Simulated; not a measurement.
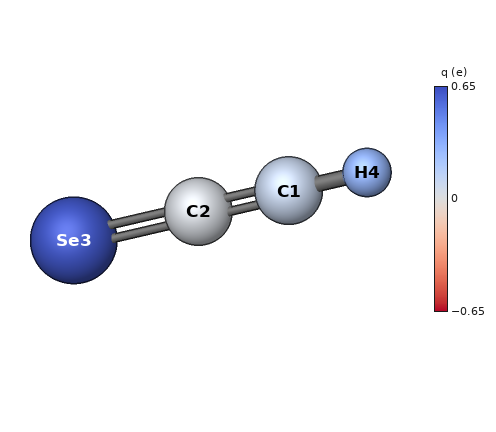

Atoms are coloured by their Mulliken charges. Charge +1, singlet. Computed geometry: PBE0-D4/def2-TZVP optimisation. No frequency run is at hand to confirm it as a minimum. Properties computed with RKS PBE0-D4/def2-TZVP.

List the Mulliken charges.

```csv
atom,value (e)
C1,0.09
C2,0.02
Se3,0.61
H4,0.28
```

Mulliken values depend strongly on the basis set and can even reverse the polarity of a bond.

The PBE0-D4/def2-TZVP relaxation behind this (4 atoms in its input) needed 87 s on 2 threads of Arm Neoverse V1. The host was shared with other jobs. The program was a development build.
